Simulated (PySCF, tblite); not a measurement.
# C3H3F3O: bond homolysis, EPR parameters, part 2 of 4

tblite 0.8.0 and PySCF 2.14.0. Atoms count from 0. The steps go on from the part before.

## (9) Single point (C₃H₂F₃O radical, FC(F)(F)[C]1CO1): M06-2X/def2-TZVP

Geometry: PBE0-D3(BJ)/def2-SVP.

What the job is given:

```
{"job": {"kind": "sp", "xc": "M06-2X", "basis": "def2-TZVP", "grid": 3}, "charge": 0, "multiplicity": 2}
F      1.103921     0.637663     1.495621
C      1.270184     0.109831     0.273551
F      1.888944     1.017148    -0.477470
F      2.059472    -0.951687     0.397530
C     -0.038579    -0.265321    -0.338241
C     -1.375631     0.231650    -0.120888
O     -0.907119    -1.077412     0.289181
H     -1.595533     0.906359     0.714897
H     -2.086961     0.231490    -0.953575
```

Output:

```text
coarse grid: 41568 points
cycle   1  E = -490.0091745397  dE =  1.569e+00  |g| = 7.212e-01  |ddm| = 1.840e+00
cycle   2  E = -489.8975452290  dE =  1.116e-01  |g| = 9.775e-01  |ddm| = 8.729e-01
cycle   3  E = -490.1970879625  dE = -2.995e-01  |g| = 9.932e-02  |ddm| = 4.530e-01
cycle   4  E = -490.1999377520  dE = -2.850e-03  |g| = 4.961e-02  |ddm| = 7.479e-02
cycle   5  E = -490.2009292924  dE = -9.915e-04  |g| = 1.366e-02  |ddm| = 3.413e-02
cycle   6  E = -490.2010433705  dE = -1.141e-04  |g| = 4.918e-03  |ddm| = 1.350e-02
cycle   7  E = -490.2010756877  dE = -3.232e-05  |g| = 2.317e-03  |ddm| = 9.156e-03
cycle   8  E = -490.2010847146  dE = -9.027e-06  |g| = 1.156e-03  |ddm| = 5.077e-03
final grid: 118840 points
cycle   9  E = -490.2019724551  dE = -1.150e-05  |g| = 1.713e-03  |ddm| = 1.154e-02
cycle  10  E = -490.2019733923  dE = -9.372e-07  |g| = 1.447e-03  |ddm| = 2.438e-03
cycle  11  E = -490.2019741191  dE = -7.268e-07  |g| = 3.139e-04  |ddm| = 9.833e-04
cycle  12  E = -490.2019742601  dE = -1.410e-07  |g| = 2.747e-04  |ddm| = 4.928e-04
cycle  13  E = -490.2019743359  dE = -7.583e-08  |g| = 9.658e-05  |ddm| = 4.254e-04
cycle  14  E = -490.2019743522  dE = -1.632e-08  |g| = 6.313e-05  |ddm| = 2.145e-04
cycle  15  E = -490.2019743562  dE = -4.019e-09  |g| = 1.453e-05  |ddm| = 1.273e-04
converged SCF energy = -490.2019743562
```

It took 58 s on 1 thread of Arm Neoverse V2, shared host; peak memory 0.91 GiB.

## (10) Relaxing the molecule with GFN2-xTB

This step treats C₃H₂F₃O radical, labelled `FC(F)(F)[C@@H]1[CH]O1` (the label fixes atoms and charge, not where charge and spin sit).

What the job is given:

```
{"job": {"kind": "relax", "xc": "GFN2-xTB", "basis": "xTB"}, "charge": 0, "multiplicity": 2}
F      1.287200     0.587800     1.180500
C      1.202900    -0.024000    -0.010700
F      1.780100     0.753300    -0.909200
F      1.958000    -1.117900     0.078800
C     -0.203600    -0.376400    -0.367900
C     -1.342400     0.354100     0.181000
O     -0.987200    -0.933900     0.617100
H     -0.259000    -0.815600    -1.372700
H     -2.245500     0.428200    -0.398200
```

Output:

```text
step      E/eV     max force
  0    -696.05034    2.162
  1    -696.14889    0.693
  2    -696.17022    0.486
  3    -696.17991    0.466
  4    -696.19495    0.357
  5    -696.20638    0.287
  6    -696.21399    0.201
  7    -696.21777    0.188
  8    -696.22038    0.156
  9    -696.22249    0.145
 10    -696.22431    0.129
 11    -696.22556    0.093
 12    -696.22652    0.099
 13    -696.22747    0.077
 14    -696.22842    0.089
 15    -696.22921    0.091
 16    -696.22977    0.069
 17    -696.23017    0.070
 18    -696.23054    0.062
 19    -696.23087    0.055
 20    -696.23113    0.044
 21    -696.23128    0.031
 22    -696.23136    0.024
 23    -696.23140    0.011
 24    -696.23141    0.008
```

The steps of the relaxation:

```tsv
step	energy from step 0 (eV)	largest force (eV/Å)
0	0.0000	2.1623
1	-0.0986	0.6927
2	-0.1199	0.4860
3	-0.1296	0.4655
4	-0.1446	0.3574
5	-0.1560	0.2868
6	-0.1636	0.2009
7	-0.1674	0.1885
8	-0.1700	0.1563
9	-0.1721	0.1449
10	-0.1740	0.1288
11	-0.1752	0.0933
12	-0.1762	0.0989
13	-0.1771	0.0766
14	-0.1781	0.0891
15	-0.1789	0.0906
16	-0.1794	0.0692
17	-0.1798	0.0701
18	-0.1802	0.0615
19	-0.1805	0.0548
20	-0.1808	0.0445
21	-0.1809	0.0305
22	-0.1810	0.0236
23	-0.1811	0.0114
24	-0.1811	0.0075
```

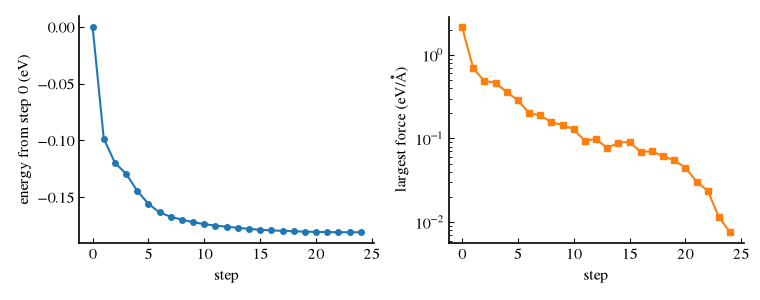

Energy and largest force along the relaxation.

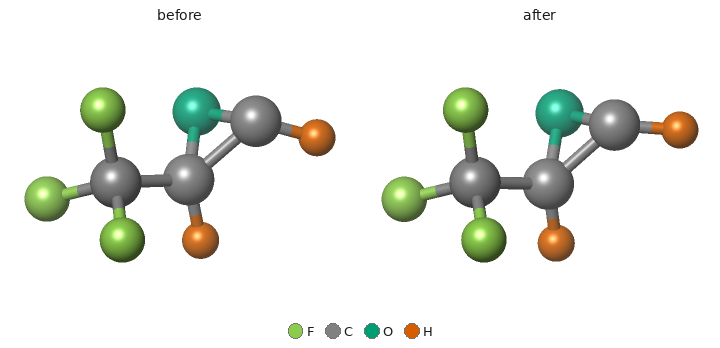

The geometry before (left) and after (right).

Close pairs (by a distance rule), those that changed most:

```tsv
bond	before (Å)	after (Å)	change (Å)
C5–O6	1.405	1.351	-0.055
C4–O6	1.377	1.418	+0.042
C1–C4	1.493	1.517	+0.023
C1–F2	1.321	1.343	+0.022
C4–H7	1.098	1.087	-0.011
F0–C1	1.342	1.331	-0.010
C4–C5	1.460	1.451	-0.009
C1–F3	1.332	1.339	+0.007
```

The final coordinates are the input of the step that follows.

## (11) Vibrational analysis with GFN2-xTB

What the job is given:

```
{"job": {"kind": "ir", "xc": "GFN2-xTB", "basis": "xTB"}, "charge": 0, "multiplicity": 2}
F      1.245044     0.602172     1.174601
C      1.210841    -0.029573     0.003149
F      1.766473     0.786471    -0.907201
F      2.015590    -1.095318     0.099083
C     -0.192798    -0.413137    -0.424957
C     -1.326758     0.295550     0.138260
O     -1.035378    -0.945711     0.583874
H     -0.219938    -0.921547    -1.385735
H     -2.272497     0.576590    -0.282312
```

Output:

```text
mode    cm-1     km/mol
  1      44.1      4.42
  2     191.5      2.48
  3     204.9      0.34
  4     369.8      5.62
  5     404.1      5.04
  6     477.5     19.38
  7     541.7      5.92
  8     598.5     43.36
  9     752.2      7.04
 10     846.6     39.86
 11     930.1     36.30
 12     981.9      8.53
 13    1002.6     32.44
 14    1065.9    322.11
 15    1079.3    250.88
 16    1120.3     15.34
 17    1192.1    169.78
 18    1253.4     42.49
 19    1495.3     29.99
 20    3011.4     10.77
 21    3098.4      8.45
ZPE 123.583  H(298)-E 142.990  G(298)-E 41.530 kJ/mol  S 340.30 J/(mol K)
```

Which atoms move in the most intense modes:

```tsv
cm⁻¹	km/mol	atoms
598	43.4	F2 29 %, C4 22 %, F3 16 %, C1 12 %
847	39.9	H8 34 %, C4 23 %, F0 17 %, C5 11 %
930	36.3	H8 41 %, O6 18 %, C4 17 %, H7 12 %
1003	32.4	H8 36 %, O6 23 %, C5 15 %, C4 12 %
1066	322.1	C1 74 %, F2 16 %
1079	250.9	C1 65 %, F3 14 %
1192	169.8	C1 65 %, H7 10 %
1253	42.5	H7 62 %, C4 12 %
```

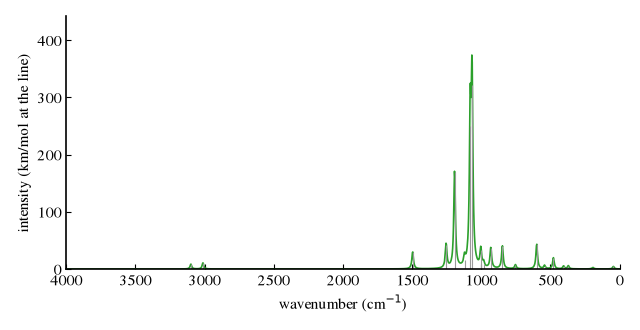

The infrared spectrum from these modes, unscaled. Lines are broadened to a width of 14 cm⁻¹ (Lorentzian).

## (12) Relaxing the molecule at PBE0-D3(BJ)/def2-SVP

This step treats C3H2F3O radical, labelled `FC(F)(F)[C@@H]1[CH]O1` (the label fixes atoms and charge, not where charge and spin sit).

The job, as its differences from that of step 11:

```diff
@@ -1,2 +1,2 @@
-{"job": {"kind": "ir", "xc": "GFN2-xTB", "basis": "xTB"}, "charge": 0, "multiplicity": 2}
+{"job": {"xc": "PBE0", "basis": "def2-SVP", "d3": "d3bj", "grid": 1, "kind": "geom"}, "charge": 0, "multiplicity": 2}
 F      1.245044     0.602172     1.174601
```

Output:

```text
step   0  E = -489.30697283  max force = 0.018418
step   1  E = -489.30658810  max force = 0.009264
step   2  E = -489.30784169  max force = 0.007562
step   3  E = -489.30813571  max force = 0.002731
step   4  E = -489.30821102  max force = 0.001268
step   5  E = -489.30823894  max force = 0.000906
step   6  E = -489.30825966  max force = 0.001051
step   7  E = -489.30827935  max force = 0.001109
step   8  E = -489.30829184  max force = 0.000756
step   9  E = -489.30829370  max force = 0.000308
optimisation converged
```

Run time: 67 s. Hardware: 1 thread of Arm Neoverse V2, shared host.

Step by step: (the energy doesn't fall at every step)

```tsv
step	energy from step 0 (eV)	largest force component (eV/Å)
0	0.0000	0.9471
1	0.0105	0.4764
2	-0.0236	0.3889
3	-0.0316	0.1404
4	-0.0337	0.0652
5	-0.0345	0.0466
6	-0.0350	0.0540
7	-0.0356	0.0570
8	-0.0359	0.0389
9	-0.0359	0.0158
```

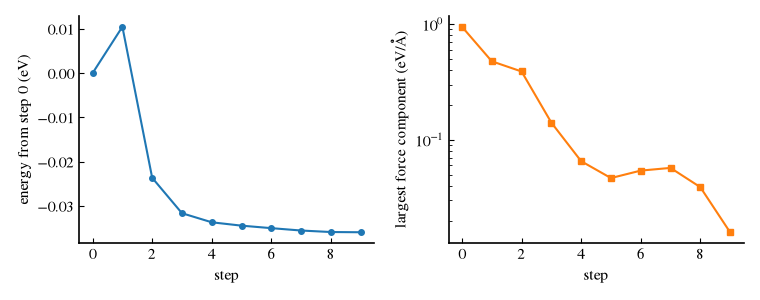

Energy and largest force along the relaxation.

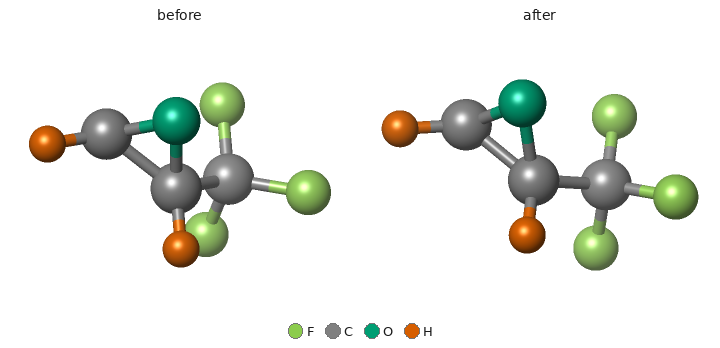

Before and after, at one scale.

Close pairs (by a distance rule), those that changed most:

```tsv
bond	before (Å)	after (Å)	change (Å)
C5–H8	1.073	1.096	+0.023
C4–O6	1.418	1.431	+0.013
C4–H7	1.087	1.098	+0.011
C1–C4	1.517	1.508	-0.009
C1–F2	1.343	1.335	-0.008
C4–C5	1.451	1.444	-0.007
F0–C1	1.331	1.325	-0.006
C1–F3	1.339	1.334	-0.005
```

The final coordinates are the input of the step that follows.

```tsv
at the end point	value
point group (found at 0.08 Å tolerance)	C1
rotational constants (GHz, main isotopes)	4.791, 2.211, 2.106
dipole moment (D)	2.39
⟨S²⟩	0.753
```

## (13) Single point (C3H2F3O radical, FC(F)(F)[C@@H]1[CH]O1): M06-2X/def2-TZVP

Geometry: PBE0-D3(BJ)/def2-SVP.

What the job is given:

```
{"job": {"kind": "sp", "xc": "M06-2X", "basis": "def2-TZVP", "grid": 3}, "charge": 0, "multiplicity": 2}
F      1.537640     0.208687     1.042872
C      1.205130    -0.371901    -0.101264
F      1.871505     0.224452    -1.092514
F      1.604259    -1.643951    -0.053573
C     -0.275216    -0.284965    -0.375426
C     -1.079363     0.744758     0.239070
O     -1.133386    -0.509995     0.747883
H     -0.572244    -0.794659    -1.301515
H     -1.967931     1.287480    -0.102258
```

Output:

```text
coarse grid: 41568 points
cycle   1  E = -490.0140689991  dE =  1.572e+00  |g| = 7.141e-01  |ddm| = 1.864e+00
cycle   2  E = -489.9181682299  dE =  9.590e-02  |g| = 9.474e-01  |ddm| = 8.432e-01
cycle   3  E = -490.1982118187  dE = -2.800e-01  |g| = 8.958e-02  |ddm| = 4.428e-01
cycle   4  E = -490.2003951802  dE = -2.183e-03  |g| = 4.892e-02  |ddm| = 6.967e-02
cycle   5  E = -490.2013128161  dE = -9.176e-04  |g| = 1.282e-02  |ddm| = 3.378e-02
cycle   6  E = -490.2014077503  dE = -9.493e-05  |g| = 3.879e-03  |ddm| = 1.326e-02
cycle   7  E = -490.2014307916  dE = -2.304e-05  |g| = 2.014e-03  |ddm| = 7.430e-03
cycle   8  E = -490.2014364467  dE = -5.655e-06  |g| = 8.144e-04  |ddm| = 4.570e-03
final grid: 118840 points
cycle   9  E = -490.2021245817  dE = -1.070e-05  |g| = 1.640e-03  |ddm| = 1.091e-02
cycle  10  E = -490.2021252822  dE = -7.005e-07  |g| = 1.380e-03  |ddm| = 2.401e-03
cycle  11  E = -490.2021259185  dE = -6.362e-07  |g| = 3.060e-04  |ddm| = 8.911e-04
cycle  12  E = -490.2021260178  dE = -9.933e-08  |g| = 2.357e-04  |ddm| = 4.236e-04
cycle  13  E = -490.2021260688  dE = -5.101e-08  |g| = 8.042e-05  |ddm| = 3.625e-04
cycle  14  E = -490.2021260805  dE = -1.164e-08  |g| = 5.264e-05  |ddm| = 1.783e-04
cycle  15  E = -490.2021260832  dE = -2.747e-09  |g| = 1.308e-05  |ddm| = 1.060e-04
converged SCF energy = -490.2021260832
```

It took 60 s on 1 thread of Arm Neoverse V2, shared host; peak memory 1 GiB.

## (14) Geometry optimisation with GFN2-xTB

This step treats C₃H₃F₂O radical, labelled `F[C](F)[C@@H]1CO1` (the label fixes atoms and charge, not where charge and spin sit).

What the job is given:

```
{"job": {"kind": "relax", "xc": "GFN2-xTB", "basis": "xTB"}, "charge": 0, "multiplicity": 2}
C      1.229900    -0.038800     0.007100
F      1.752000     0.769600    -0.935400
F      1.977900    -1.140100     0.102600
C     -0.202900    -0.357900    -0.399800
C     -1.334600     0.352000     0.201200
O     -0.998600    -0.941500     0.619300
H     -0.270000    -0.818800    -1.388700
H     -1.133100     1.172800     0.911300
H     -2.245500     0.428200    -0.398200
```

Output:

```text
step      E/eV     max force
  0    -581.32164    1.717
  1    -581.39794    0.919
  2    -581.42581    0.381
  3    -581.43759    0.342
  4    -581.44720    0.398
  5    -581.45305    0.393
  6    -581.45994    0.254
  7    -581.46326    0.203
  8    -581.46557    0.107
  9    -581.46701    0.110
 10    -581.46794    0.081
 11    -581.46858    0.075
 12    -581.46925    0.090
 13    -581.47014    0.107
 14    -581.47104    0.099
 15    -581.47163    0.067
 16    -581.47196    0.059
 17    -581.47226    0.050
 18    -581.47259    0.056
 19    -581.47290    0.055
 20    -581.47309    0.035
 21    -581.47321    0.026
 22    -581.47329    0.023
 23    -581.47335    0.022
 24    -581.47339    0.018
 25    -581.47342    0.017
 26    -581.47347    0.024
 27    -581.47354    0.023
 28    -581.47363    0.029
 29    -581.47374    0.037
 30    -581.47387    0.044
 31    -581.47409    0.055
 32    -581.47450    0.071
 33    -581.47512    0.099
 34    -581.47577    0.114
 35    -581.47652    0.108
 36    -581.47731    0.119
 37    -581.47856    0.203
 38    -581.47974    0.247
 39    -581.48371    0.187
 40    -581.49010    0.581
 41    -581.49098    0.425
 42    -581.49640    0.208
 43    -581.49943    0.466
 44    -581.50419    0.440
 45    -581.51759    0.354
 46    -581.52239    0.201
 47    -581.51563    0.957
 48    -581.53034    0.198
 49    -581.53501    0.188
 50    -581.53796    0.933
 51    -581.54917    0.111
 52    -581.55253    0.147
 53    -581.55342    0.532
 54    -581.55668    0.200
 55    -581.55804    0.192
 56    -581.56397    0.196
 57    -581.56725    0.207
 58    -581.57348    0.203
 59    -581.57859    0.274
 60    -581.57931    0.437
 61    -581.58471    0.161
 62    -581.58633    0.137
 63    -581.58709    0.043
 64    -581.58742    0.057
 65    -581.58754    0.044
 66    -581.58770    0.039
 67    -581.58790    0.019
 68    -581.58795    0.011
 69    -581.58796    0.013
 70    -581.58797    0.012
 71    -581.58797    0.011
 72    -581.58798    0.007
```

Along the way: (not every step is listed)

```tsv
step	energy from step 0 (eV)	largest force (eV/Å)
0	0.0000	1.7173
1	-0.0763	0.9190
2	-0.1042	0.3809
3	-0.1159	0.3417
4	-0.1256	0.3979
5	-0.1314	0.3928
6	-0.1383	0.2538
7	-0.1416	0.2031
8	-0.1439	0.1067
13	-0.1485	0.1066
18	-0.1509	0.0559
23	-0.1517	0.0224
28	-0.1520	0.0289
33	-0.1535	0.0992
38	-0.1581	0.2468
43	-0.1778	0.4665
48	-0.2087	0.1977
53	-0.2318	0.5323
58	-0.2518	0.2029
63	-0.2654	0.0431
67	-0.2663	0.0194
68	-0.2663	0.0110
69	-0.2663	0.0127
70	-0.2663	0.0115
71	-0.2663	0.0114
72	-0.2663	0.0070
```

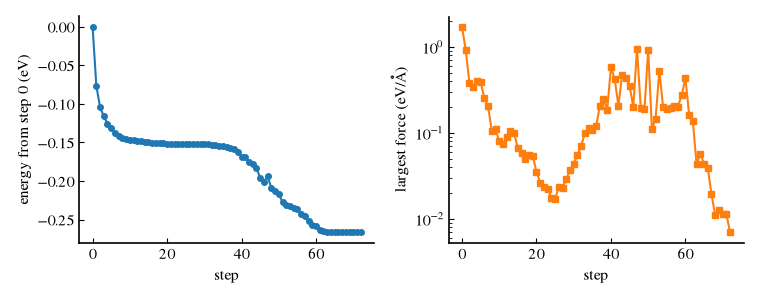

Energy and force, step by step.

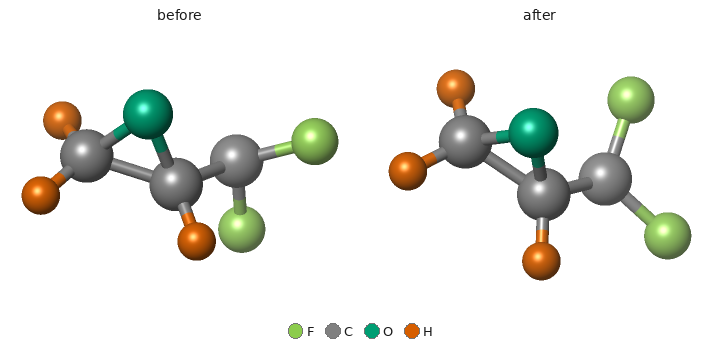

The geometry before (left) and after (right).

Distances of close pairs at the start and the end, largest changes first:

```tsv
bond	before (Å)	after (Å)	change (Å)
C0–C3	1.523	1.456	-0.067
C4–H7	1.104	1.084	-0.020
C3–C4	1.465	1.479	+0.014
C3–O5	1.419	1.406	-0.012
C0–F1	1.347	1.336	-0.011
C4–H8	1.093	1.084	-0.009
C4–O5	1.400	1.393	-0.007
C3–H6	1.093	1.087	-0.006
```

The end geometry stands in the next job.

## (15) Harmonic vibrations with GFN2-xTB

What the job is given:

```
{"job": {"kind": "ir", "xc": "GFN2-xTB", "basis": "xTB"}, "charge": 0, "multiplicity": 2}
C      1.172101     0.037344    -0.330947
F      2.080743    -0.175609    -1.287048
F      1.693452    -0.168197     0.877371
C     -0.231700    -0.235457    -0.605224
C     -1.288322     0.207039     0.330434
O     -0.933355    -1.135024     0.217251
H     -0.456921    -0.277366    -1.667629
H     -1.003563     0.693436     1.256463
H     -2.257400     0.479256    -0.071483
```

Output:

```text
mode    cm-1     km/mol
  1      69.6      4.90
  2     177.6      3.55
  3     205.1      4.38
  4     392.1     11.06
  5     448.3      0.19
  6     528.7     16.75
  7     768.7     11.42
  8     896.2     43.20
  9     958.6     31.60
 10    1001.5     16.84
 11    1030.5      4.08
 12    1075.8      8.21
 13    1109.3      8.21
 14    1174.2    162.40
 15    1258.5     93.60
 16    1288.7    106.92
 17    1385.7     56.99
 18    1456.2     15.64
 19    3014.3      6.52
 20    3035.3     12.70
 21    3048.8     18.86
ZPE 145.488  H(298)-E 163.527  G(298)-E 65.675 kJ/mol  S 328.20 J/(mol K)
```

The strongest bands and the atoms that carry them (share of the mass-weighted mode):

```tsv
cm⁻¹	km/mol	atoms
896	43.2	C3 39 %, O5 32 %, C4 19 %
959	31.6	H6 34 %, H8 21 %, C3 15 %, F2 10 %
1002	16.8	C4 28 %, O5 25 %, C3 22 %, H6 11 %
1174	162.4	C0 49 %, H6 24 %, F1 17 %
1258	93.6	H6 47 %, C0 22 %
1289	106.9	C0 45 %, C3 12 %
1386	57.0	C3 34 %, C0 23 %, H8 14 %, H7 12 %
3049	18.9	H7 58 %, H8 29 %
```

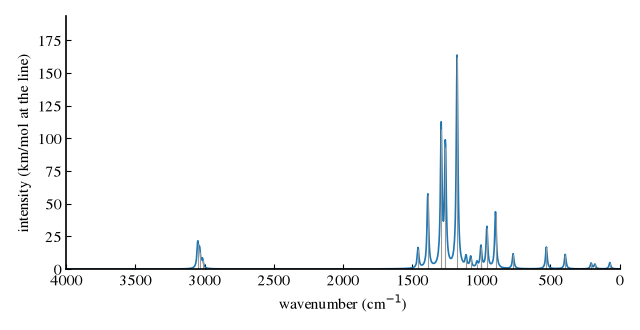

The infrared spectrum from these modes, unscaled. Lines are broadened to a width of 14 cm⁻¹ (Lorentzian).

## (16) Optimising the geometry at PBE0-D3(BJ)/def2-SVP

This step treats C₃H₃F₂O radical, labelled `F[C](F)[C@@H]1CO1` (the label fixes atoms and charge, not where charge and spin sit).

The job, as its differences from that of step 15:

```diff
@@ -1,2 +1,2 @@
-{"job": {"kind": "ir", "xc": "GFN2-xTB", "basis": "xTB"}, "charge": 0, "multiplicity": 2}
+{"job": {"xc": "PBE0", "basis": "def2-SVP", "d3": "d3bj", "grid": 1, "kind": "geom"}, "charge": 0, "multiplicity": 2}
 C      1.172101     0.037344    -0.330947
```

Output:

```text
step   0  E = -390.22332177  max force = 0.025618
step   1  E = -390.22557161  max force = 0.013927
step   2  E = -390.21723652  max force = 0.042324
step   3  E = -390.22459945  max force = 0.020363
step   4  E = -390.22642237  max force = 0.009219
step   5  E = -390.22686248  max force = 0.001408
step   6  E = -390.22694013  max force = 0.001137
step   7  E = -390.22709467  max force = 0.002208
step   8  E = -390.22721594  max force = 0.002329
step   9  E = -390.22723521  max force = 0.000749
step  10  E = -390.22724806  max force = 0.000786
step  11  E = -390.22726088  max force = 0.001945
step  12  E = -390.22728721  max force = 0.003344
step  13  E = -390.22731513  max force = 0.001922
step  14  E = -390.22734516  max force = 0.000322
step  15  E = -390.22734604  max force = 0.000233
optimisation converged
```

Wall time 80 s (1 thread of Arm Neoverse V2, shared host).

The steps of the relaxation: (the energy doesn't fall at every step)

```tsv
step	energy from step 0 (eV)	largest force component (eV/Å)
0	0.0000	1.3173
1	-0.0612	0.7162
2	0.1656	2.1764
3	-0.0348	1.0471
4	-0.0844	0.4741
5	-0.0963	0.0724
6	-0.0985	0.0585
7	-0.1027	0.1135
8	-0.1060	0.1198
9	-0.1065	0.0385
10	-0.1068	0.0404
11	-0.1072	0.1000
12	-0.1079	0.1720
13	-0.1087	0.0988
14	-0.1095	0.0166
15	-0.1095	0.0120
```

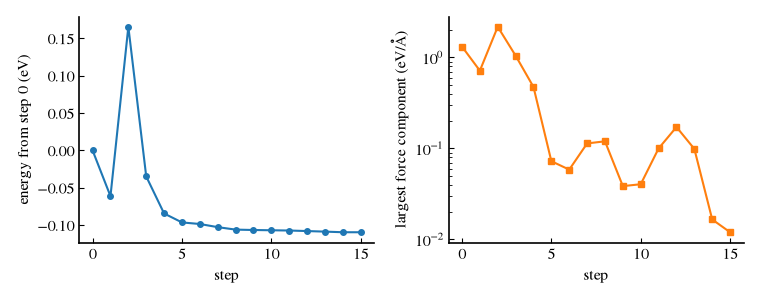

Energy and force, step by step.

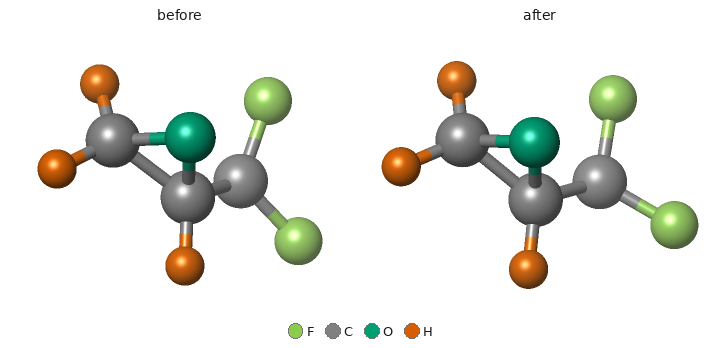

The geometry before (left) and after (right).

Distances of close pairs at the start and the end, largest changes first:

```tsv
bond	before (Å)	after (Å)	change (Å)
C3–O5	1.406	1.423	+0.017
C3–C4	1.479	1.463	-0.016
C0–C3	1.456	1.472	+0.016
C0–F1	1.336	1.322	-0.015
C4–H8	1.084	1.098	+0.014
C4–H7	1.084	1.097	+0.013
C4–O5	1.393	1.405	+0.013
C0–F2	1.332	1.320	-0.012
```

The next job starts from the end point, and lists it.

```tsv
at the end point	value
point group (found at 0.08 Å tolerance)	C1
rotational constants (GHz, main isotopes)	7.416, 2.795, 2.353
dipole moment (D)	2.32
⟨S²⟩	0.754
```

[end of part 2 of 4]
